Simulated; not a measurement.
## C₃H₆S₃: single-point calculation

C₃H₆S₃ (1,3,5-trithiane), multiplicity 3, computed with CCSD/6-31G*, UHF.

The geometry is that of the parent species in another charge or spin state. The geometry comes from this level: PBE0-D4/def2-TZVP.

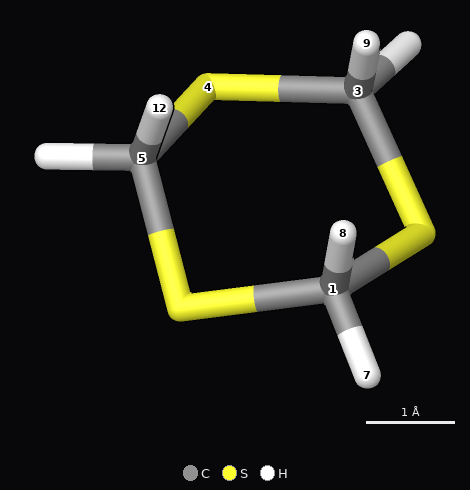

*The input geometry (stick view, seen at a tilt; atoms are numbered from 1 in the order of the input).*

Input file
```yaml
crystal:
  periodic: [false, false, false]
  atoms:
    - {symbol: C, position_ang: [-1.362140, -0.696780, 0.380560]}
    - {symbol: S, position_ang: [-0.934790, -0.946510, -1.349450]}
    - {symbol: C, position_ang: [0.801340, -0.480180, -1.270060]}
    - {symbol: S, position_ang: [1.146280, 1.238160, -0.862370]}
    - {symbol: C, position_ang: [0.496640, 1.254550, 0.815590]}
    - {symbol: S, position_ang: [-1.275890, 0.995650, 0.985620]}
    - {symbol: H, position_ang: [-2.401310, -1.008780, 0.488250]}
    - {symbol: H, position_ang: [-0.746540, -1.345630, 1.010120]}
    - {symbol: H, position_ang: [1.328610, -1.137870, -0.573110]}
    - {symbol: H, position_ang: [1.210010, -0.647210, -2.267000]}
    - {symbol: H, position_ang: [0.701390, 2.248450, 1.214380]}
    - {symbol: H, position_ang: [1.036410, 0.526140, 1.427480]}
basis:
  gaussian: {orbitals: 6-31G_st_-spherical.json}
correlation: {method: ccsd, frozen_orbitals: {C: 1, H: 0, S: 5}}
scf: {omitted_lower_state_checks: [cluster_reference, increment]}
accuracy: high
magnetization: {spin_polarized: true, initial_magnetization: 2}
```

Run on 1 thread of Arm Neoverse V2, 24 GiB of memory available, shared host.

Launched with:
```bash
dft run in.yaml --threads 1 --pin off --max-ram 3480MiB --events-out events.jsonl --progress --plain --runs-dir runs
```

Output
```
Functional definition: HF
  name "HF"
  exchange = exact_x
  correlation = 0
these checks for a lower state are left out or cut short: cluster_reference, increment
2642 factors; integrals over basis functions are off by at most 3.4e-9 eV
mean field evaluation 1: about -35627.7051 eV, gradient 1.6e1 eV
mean field evaluation 2: about -35627.7184 eV, gradient 1.6e1 eV
mean field evaluation 4: about -35630.4773 eV, gradient 3.5e0 eV
mean field evaluation 8: about -35631.1459 eV, gradient 5.1e-1 eV
mean field evaluation 16: about -35631.1654 eV, gradient 1.8e-8 eV
mean field evaluation 32: about -35631.0894 eV, gradient 1.3e0 eV
mean field evaluation 64: about -35631.1653 eV, gradient 1.8e-6 eV
mean field evaluation 96: about -35630.2632 eV, gradient 1.3e-2 eV
mean field evaluation 128: about -35630.4528 eV, gradient 1.2e0 eV
mean field -35631.16535714 eV, -1309.4211752036 hartree, gradient 2.6e-8 eV, S^2 2.023456; 9 other end points of the search recorded, 0 dependent functions left out
18 core orbitals not correlated: weight in the atoms' cores, before any rotation towards them, 1.000 or more for the frozen orbitals, at most 0.000 for the correlated occupied ones
reference -35631.16535714 eV, -1309.4211752036 hartree; 19, 17 occupied and 71, 73 virtual orbitals, 2642 factors
second order -20.23366320 eV of doubles, -0.00000000 eV of singles
cycle   1  -21.27271371 eV  change    -1.0e0 eV  update   1.2e-1
cycle   2  -21.94194604 eV  change   -6.7e-1 eV  update   3.8e-2
cycle   3  -22.08667375 eV  change   -1.4e-1 eV  update   2.5e-2
cycle   4  -22.09207148 eV  change   -5.4e-3 eV  update   1.3e-2
cycle   5  -22.09470480 eV  change   -2.6e-3 eV  update   9.3e-3
cycle   6  -22.09682466 eV  change   -2.1e-3 eV  update   5.6e-3
cycle   7  -22.09858466 eV  change   -1.8e-3 eV  update   3.3e-3
cycle   8  -22.10051466 eV  change   -1.9e-3 eV  update   2.0e-3
cycle   9  -22.10088571 eV  change   -3.7e-4 eV  update   1.3e-3
cycle  10  -22.10090159 eV  change   -1.6e-5 eV  update   6.9e-4
cycle  11  -22.10128313 eV  change   -3.8e-4 eV  update   4.0e-4
cycle  12  -22.10121989 eV  change    6.3e-5 eV  update   1.6e-4
cycle  13  -22.10123781 eV  change   -1.8e-5 eV  update   7.2e-5
cycle  14  -22.10118902 eV  change    4.9e-5 eV  update   3.2e-5
cycle  15  -22.10116729 eV  change    2.2e-5 eV  update   1.5e-5
cycle  16  -22.10117358 eV  change   -6.3e-6 eV  update   6.5e-6
cycle  17  -22.10117286 eV  change    7.2e-7 eV  update   3.6e-6
cycle  18  -22.10117238 eV  change    4.8e-7 eV  update   1.8e-6
cycle  19  -22.10117188 eV  change    5.0e-7 eV  update   1.1e-6
cycle  20  -22.10117175 eV  change    1.4e-7 eV  update   5.8e-7
cycle  21  -22.10117192 eV  change   -1.7e-7 eV  update   3.4e-7
cycle  22  -22.10117198 eV  change   -6.7e-8 eV  update   1.7e-7
cycle  23  -22.10117197 eV  change    9.8e-9 eV  update   1.1e-7
cycle  24  -22.10117194 eV  change    2.9e-8 eV  update   6.2e-8
cycle  25  -22.10117193 eV  change    1.7e-8 eV  update   4.3e-8
cycle  26  -22.10117187 eV  change    5.4e-8 eV  update   1.1e-7
cycle  27  -22.10117186 eV  change    9.2e-9 eV  update   3.1e-8
cycle  28  -22.10117186 eV  change    5.7e-9 eV  update   1.5e-8
cycle  29  -22.10117186 eV  change    1.0e-9 eV  update   1.1e-8
cycle  30  -22.10117186 eV  change    1.5e-9 eV  update   9.2e-9
cycle  31  -22.10117186 eV  change  -4.7e-10 eV  update   7.3e-9
cycle  32  -22.10117186 eV  change  -2.4e-10 eV  update   4.6e-9
cycle  33  -22.10117186 eV  change  -6.0e-10 eV  update   2.8e-9
Total energy: -35653.26652900 eV, -1310.2333782887 hartree
Checks for a lower state left out: cluster_reference, increment
```

Results in brief

```csv
quantity,value
outcome,converged
total energy,−1310.233378 hartree
SCF energy,−1309.421175 hartree
MP2 energy,−1310.164749 hartree
CCSD energy,−1310.233378 hartree
correlation energy,−0.812203 hartree
basis functions,108
T1 diagnostic,0.021
⟨S²⟩,2.023
SCF solution under orbital rotations,stable
wall time,4.6 min
peak memory,1.7 GiB
```
